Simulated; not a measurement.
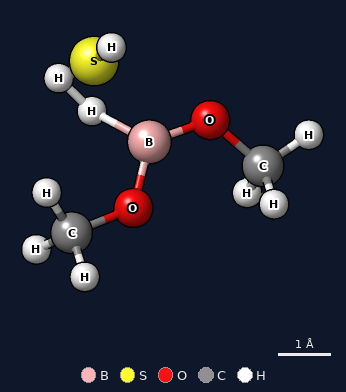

C$_{2}$H$_{9}$BO$_{2}$S, before the constrained relaxation. Style: ball-and-stick. Shown at a tilt.

The reaction that was planned forms B1–H8, S2–H7 and breaks B1–S2, H7–H8 (atoms numbered from 1 in input order).

All numbers below come from RKS PBE0-D4/def2-SVP.

The input:
```yaml
crystal:
  periodic: [false, false, false]
  atoms:
    - {symbol: B, position_ang: [0.274700, -0.147400, -0.246200]}
    - {symbol: S, position_ang: [1.788200, -1.422900, 0.722300]}
    - {symbol: O, position_ang: [0.047800, -0.490400, -1.518900]}
    - {symbol: C, position_ang: [-1.107500, -0.087900, -2.229400]}
    - {symbol: O, position_ang: [-0.598600, 0.491500, 0.538700]}
    - {symbol: C, position_ang: [-0.433200, 0.799300, 1.904100]}
    - {symbol: H, position_ang: [2.369000, 0.231200, 0.301000]}
    - {symbol: H, position_ang: [1.604200, 0.594300, -0.179100]}
    - {symbol: H, position_ang: [1.451700, -2.649600, 1.200500]}
    - {symbol: H, position_ang: [-1.102300, -0.623100, -3.177600]}
    - {symbol: H, position_ang: [-1.086800, 0.989100, -2.411000]}
    - {symbol: H, position_ang: [-2.008700, -0.334400, -1.665000]}
    - {symbol: H, position_ang: [0.282000, 0.118900, 2.372000]}
    - {symbol: H, position_ang: [-0.074300, 1.827100, 2.001600]}
    - {symbol: H, position_ang: [-1.406300, 0.704300, 2.387100]}
basis:
  gaussian: {orbitals: def2-SVP}
hamiltonian: {xc: pbe0, dispersion: d4}
relax: {f_tol: 0.08, max_steps: 120, escape_saddle: false, constraints: [{distance: [0, 7]}, {distance: [1, 6]}, {distance: [0, 1]}, {distance: [6, 7]}]}
```

Command:
```bash
dft run in.yaml --threads 2 --pin off --events-out ev --progress --plain --max-ram 32768MiB --backend cpu
```

**Where does the constrained relaxation end?**

After 15 geometry steps the energy has fallen by 0.902 eV. The largest force component left free by the constraints goes from 0.55 to 0.018 eV/Å. The forces were under the threshold at step 10 (counted from 0), but the run went on from there. The atom that moves furthest after the best rigid fit is H9 (1.43 Å). By element the largest moves are H 1.43 Å, O 0.47 Å, S 0.41 Å, C 0.25 Å, B 0.20 Å. Near-neighbour distances that change, for instance: B1–H7 2.197 → 1.512 Å, B1–O3 1.337 → 1.355 Å, O5–C6 1.409 → 1.394 Å, C4–H11 1.092 → 1.105 Å. Among the angles between lasting bonds that change: B1–O3–C4 122.9° → 119.6°, B1–O5–C6 126.6° → 124.1°, O5–C6–H14 109.3° → 111.8°. Among other motions, groups turn about O5–C6 by about 45°, B1–O3 by about 35°. The run took roughly 2.2 core-minutes on a shared host.

The structure at the end:

```xyz
15

B     0.2669   -0.3473   -0.2407
S     1.8491   -1.7169    0.4496
O    -0.0114   -0.7026   -1.5188
C    -0.9906    0.0032   -2.2382
O    -0.6803    0.0428    0.6573
C    -0.3940    0.5578    1.9211
H     1.7119    0.0242    0.0018
H     1.2369    0.8275   -0.2746
H     1.7525   -1.3695    1.7521
H    -1.1948   -0.5442   -3.1689
H    -0.6413    1.0179   -2.5024
H    -1.9277    0.0951   -1.6654
H    -0.0043   -0.2226    2.5980
H     0.3473    1.3781    1.8717
H    -1.3205    0.9566    2.3577
```

The end point in the same view:

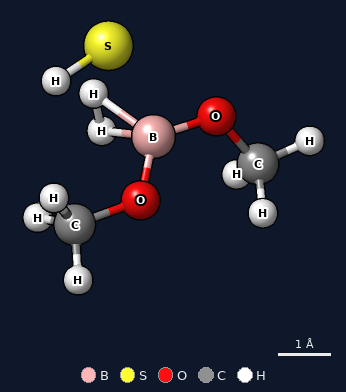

Hardware used: 2 threads of AMD EPYC 7R13. The machine was shared, and the program was a development build.
